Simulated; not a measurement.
**Geometry relaxation of SnH$_{3}$**

SnH$_{3}$, multiplicity 2, computed with wB97X-V/def2-SVP, UKS, core potentials def2-SVP.

Figures and captions count atoms from 1; the log counts them from 0 in places.

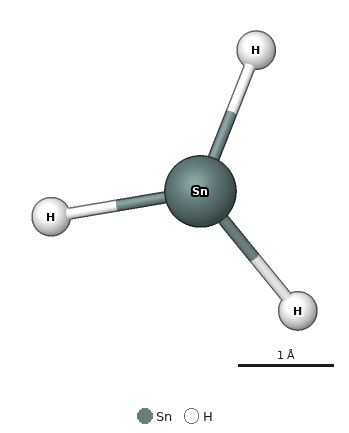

Fig. 1: The starting structure (ball-and-stick view, seen on its broad side). Sticks mark near contacts. Bond lengths as drawn: H–Sn 1.71 Å.

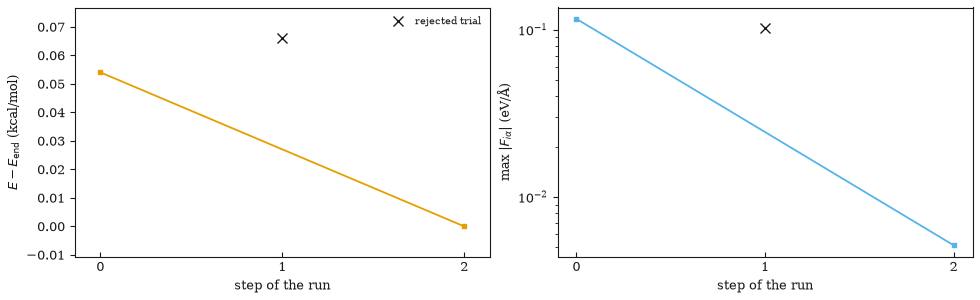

Fig. 2: Progress of the relaxation, step by step (the first geometry is step 0 here and step 1 in the log). The largest moves after the best rigid fit, 0.014 Å, are those of H2, H3 and H4. Largest moves by element: H 0.014 Å, Sn 0.013 Å. Distances before and after: Sn1–H2 1.709 → 1.716 Å. Over 2 geometry steps the energy falls by 0.05 kcal/mol. The largest force component goes from 0.12 to 0.0051 eV/Å. The line search rejected the trial step at point 1 (counted from 0) and went back. (Atoms are counted from 1 in the order of the input.)

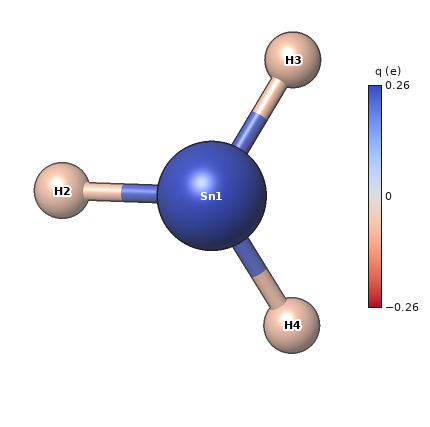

Fig. 3: Mulliken charges, as the colour of each atom (ball-and-stick view, seen at a tilt; atoms are numbered from 1 in the order of the input). By element: Sn +0.25 and H −0.08 e.

The input that produced these results follows, with the program's output.

The input
```yaml
crystal:
  periodic: [false, false, false]
  atoms:
    - symbol: Sn
      position_ang: [-0.919400, -0.329100, 0.082100]
    - symbol: H
      position_ang: [-2.012000, 0.886800, -0.417500]
    - symbol: H
      position_ang: [-1.156700, -1.716400, -0.887800]
    - symbol: H
      position_ang: [-1.248700, -0.731500, 1.710400]
basis:
  gaussian:
    orbitals: def2-SVP
total_charge: 0
magnetization:
  spin_polarized: true
  initial_magnetization: 1
hamiltonian:
  xc: {name: wB97X-V}
relax: {}
```

Launched with:
```bash
dft run run.yaml --threads 1 --pin off --max-ram 3480MiB --events-out events.jsonl --progress --plain --runs-dir runs
```

The program's output
```
The last accepted step is kept in runs//last_step.txt (removed where the run ends without a failure and the disk answers)
Functional definition: wB97X-V
  name "wB97X-V"
  parameter omega = 0.3/bohr
  parameter cx = 0.167
  parameter cx1 = 0.603
  parameter cx2 = 1.194
  parameter css0 = 0.556
  parameter css1 = -0.257
  parameter cos0 = 1.219
  parameter cos1 = -1.850
  parameter b = 6.0
  parameter c = 0.01
  exchange = spin_sum(e_x_unif_sr(omega)*poly(b97_u_x, 1 - cx, cx1, cx2)) + cx*exact_x_sr(omega) + exact_x_lr(omega)
  correlation = spin_sum(e_c_pw_same_spin*poly(b97_u_same, css0, css1))
      + integral(e_c_pw_opposite_spin*poly(b97_u_opposite, cos0, cos1)) + vv10(b, c)
538 factors; integrals over basis functions are off by at most 2.7e-4 eV
163 factors; integrals over basis functions are off by at most 1.0e-6 eV
mean field evaluation 1: about -5877.6274 eV, gradient 4.9e0 eV
mean field evaluation 2: about -5877.8463 eV, gradient 1.8e0 eV
mean field evaluation 4: about -5877.8725 eV, gradient 1.4e-1 eV
mean field evaluation 8: about -5877.8728 eV, gradient 5.0e-3 eV
mean field -5877.87284234 eV, -216.0078427908 hartree, gradient 2.3e-5 eV, S^2 0.751160; 0 other end points of the search recorded, 0 dependent functions left out
the calculation of the forces begins
reference -5877.87284170 eV, -216.0078427673 hartree; 13, 12 occupied and 28, 29 virtual orbitals, 538 factors
relax step   1: F+E_penalty+E_count = -5877.87284234 eV  Δ(F+E_penalty+E_count) = +0.000e0 eV  max|allowed force component| = 1.160e-1 eV/Å  Δτ_max = 0.0000 Å  (23 SCF iters, accepted)
these checks for a lower state are left out or cut short: starts, cluster_reference, orbital_swaps, neighbouring_geometries, increment
538 factors; integrals over basis functions are off by at most 2.8e-4 eV
163 factors; integrals over basis functions are off by at most 1.0e-6 eV
mean field evaluation 16: about -5877.8725 eV, gradient 3.4e-3 eV
mean field -5877.87231473 eV, -216.0078234013 hartree, gradient 5.5e-5 eV, S^2 0.751148; 0 other end points of the search recorded, 0 dependent functions left out
the calculation of the forces begins
reference -5877.87231411 eV, -216.0078233786 hartree; 13, 12 occupied and 28, 29 virtual orbitals, 538 factors
relax step   2: F+E_penalty+E_count = -5877.87231473 eV  Δ(F+E_penalty+E_count) = +5.276e-4 eV  max|allowed force component| = 1.029e-1 eV/Å  Δτ_max = 0.0305 Å  (25 SCF iters, rejected (line search))
these checks for a lower state are left out or cut short: starts, cluster_reference, orbital_swaps, neighbouring_geometries, increment
538 factors; integrals over basis functions are off by at most 2.7e-4 eV
163 factors; integrals over basis functions are off by at most 1.0e-6 eV
mean field -5877.87518673 eV, -216.0079289455 hartree, gradient 5.7e-5 eV, S^2 0.751157; 0 other end points of the search recorded, 0 dependent functions left out
the calculation of the forces begins
reference -5877.87518610 eV, -216.0079289223 hartree; 13, 12 occupied and 28, 29 virtual orbitals, 538 factors
relax step   3: F+E_penalty+E_count = -5877.87518673 eV  Δ(F+E_penalty+E_count) = -2.344e-3 eV  max|allowed force component| = 5.138e-3 eV/Å  Δτ_max = 0.0141 Å  (25 SCF iters, accepted)
538 factors; integrals over basis functions are off by at most 2.7e-4 eV
163 factors; integrals over basis functions are off by at most 1.0e-6 eV
mean field evaluation 32: about -5877.8751 eV, gradient 5.2e-2 eV
mean field -5877.87518673 eV, -216.0079289455 hartree, gradient 5.7e-5 eV, S^2 0.751157; 1 other end points of the search recorded, 0 dependent functions left out
the calculation of the forces begins
reference -5877.87518610 eV, -216.0079289223 hartree; 13, 12 occupied and 28, 29 virtual orbitals, 538 factors
Total energy: -5877.87518610 eV, -216.0079289223 hartree
Atom 0 at    -0.931409    -0.333245     0.083254 Å, force     0.005138     0.001833    -0.000481 eV/Å
Atom 1 at    -2.012501     0.899934    -0.422492 Å, force    -0.002727     0.002067    -0.000882 eV/Å
Atom 2 at    -1.150060    -1.725023    -0.896755 Å, force    -0.001121    -0.002901    -0.001802 eV/Å
Atom 3 at    -1.242830    -0.731866     1.723193 Å, force    -0.001290    -0.000999     0.003165 eV/Å
Dipole moment:     0.059395     0.020543    -0.005686 e Å
```

Trajectory as extended XYZ (Å, eV, eV/Å), 3 frames, from step=1 to step=3
```
4
Properties=species:S:1:pos:R:3:forces:R:3 step=1 energy=-5877.87284
Sn   -0.9194   -0.3291    0.0821    0.0056   0.0025  -0.0004
H    -2.0120    0.8868   -0.4175   -0.0414   0.1025  -0.0403
H    -1.1567   -1.7164   -0.8878    0.0212  -0.0889  -0.0753
H    -1.2487   -0.7315    1.7104    0.0145  -0.0162   0.1160
4
Properties=species:S:1:pos:R:3:forces:R:3 step=2 energy=-5877.87231 accepted=F
Sn   -0.9481   -0.3390    0.0849    0.0447   0.0152  -0.0044
H    -2.0118    0.9146   -0.4280    0.0207  -0.0982   0.0380
H    -1.1416   -1.7340   -0.9066   -0.0358   0.0742   0.0693
H    -1.2352   -0.7318    1.7370   -0.0297   0.0088  -0.1029
4
Properties=species:S:1:pos:R:3:forces:R:3 step=3 energy=-5877.87519
Sn   -0.9314   -0.3332    0.0833    0.0051   0.0018  -0.0005
H    -2.0125    0.8999   -0.4225   -0.0027   0.0021  -0.0009
H    -1.1501   -1.7250   -0.8968   -0.0011  -0.0029  -0.0018
H    -1.2428   -0.7319    1.7232   -0.0013  -0.0010   0.0032
```

Key numbers

| quantity | value |
| --- | --- |
| outcome | converged |
| total energy | −216.007929 hartree |
| basis functions | 41 |
| largest force | 0.005 eV/Å |
| ⟨S²⟩ | 0.751 |
| SCF solution under orbital rotations | stable |
| dipole moment | 0.30 D |
| hardware | 1 thread of Arm Neoverse N1, 24 GiB of memory available, shared host |
| wall time | 28 s |
| peak memory | 0.17 GiB |
